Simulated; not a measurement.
**C₂H₈GeO: single-point calculation**

System: C₂H₈GeO.
Method: HF/6-31G*, RHF.

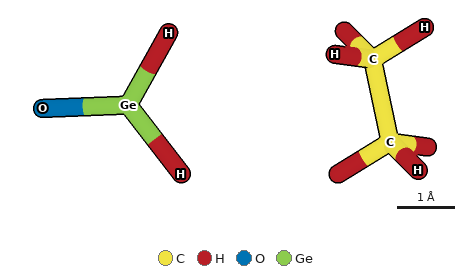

*The structure (stick view, seen at a tilt). Sticks mark near contacts.*

Bond lengths as drawn: C–C 1.52 Å, C–H 1.09 Å, Ge–H 1.52 to 1.53 Å and Ge–O 1.57 Å.

Key numbers:

- outcome: converged
- total energy: −2230.261239 hartree
- basis functions: 96
- SCF solution under orbital rotations: stable
- hardware: 1 thread of Intel Xeon @ 2.70GHz, 189 GiB of memory available, shared host
- wall time: 1.9 s
- peak memory: 0.17 GiB

Input file:
```yaml
crystal:
  periodic: [false, false, false]
  atoms:
    - {symbol: C, position_ang: [-0.326800, 0.132200, -0.672500]}
    - {symbol: C, position_ang: [0.326800, -0.132200, 0.672500]}
    - {symbol: H, position_ang: [0.070500, -0.529600, -1.445900]}
    - {symbol: H, position_ang: [-1.407100, -0.025700, -0.629000]}
    - {symbol: H, position_ang: [-0.158600, 1.160200, -1.002400]}
    - {symbol: H, position_ang: [-0.070400, 0.529600, 1.445900]}
    - {symbol: H, position_ang: [1.407100, 0.025600, 0.628900]}
    - {symbol: H, position_ang: [0.158500, -1.160100, 1.002500]}
    - {symbol: O, position_ang: [3.723440, -4.391020, -1.601630]}
    - {symbol: Ge, position_ang: [3.005270, -3.060970, -1.160920]}
    - {symbol: H, position_ang: [3.020150, -2.508910, 0.260210]}
    - {symbol: H, position_ang: [2.207950, -2.163760, -2.101670]}
basis:
  gaussian:
    orbitals: "6-31G*"
magnetization:
  spin_polarized: false
  initial_magnetization: 0
hamiltonian:
  xc: hf
```

Command:
```bash
dft run input.yaml --threads 1 --pin off --max-ram 2610MiB --events-out events.jsonl --progress --plain --runs-dir runs
```

Output:
```
Functional definition: HF
  name "HF"
  exchange = exact_x
  correlation = 0
982 factors; integrals over basis functions are off by at most 6.2e-4 eV
mean field evaluation 1: about -60682.6435 eV, gradient 5.1e1 eV
mean field evaluation 2: about -60682.6778 eV, gradient 5.1e1 eV
mean field evaluation 4: about -60688.4232 eV, gradient 5.0e0 eV
mean field evaluation 8: about -60688.4989 eV, gradient 3.4e-1 eV
mean field -60688.49999859 eV, -2230.2612388054 hartree, gradient 1.3e-5 eV, S^2 0.000000; 0 other end points of the search recorded, 0 dependent functions left out
reference -60688.49999859 eV, -2230.2612388054 hartree; 30, 30 occupied and 66, 66 virtual orbitals, 982 factors
Total energy: -60688.49999859 eV, -2230.2612388054 hartree
```
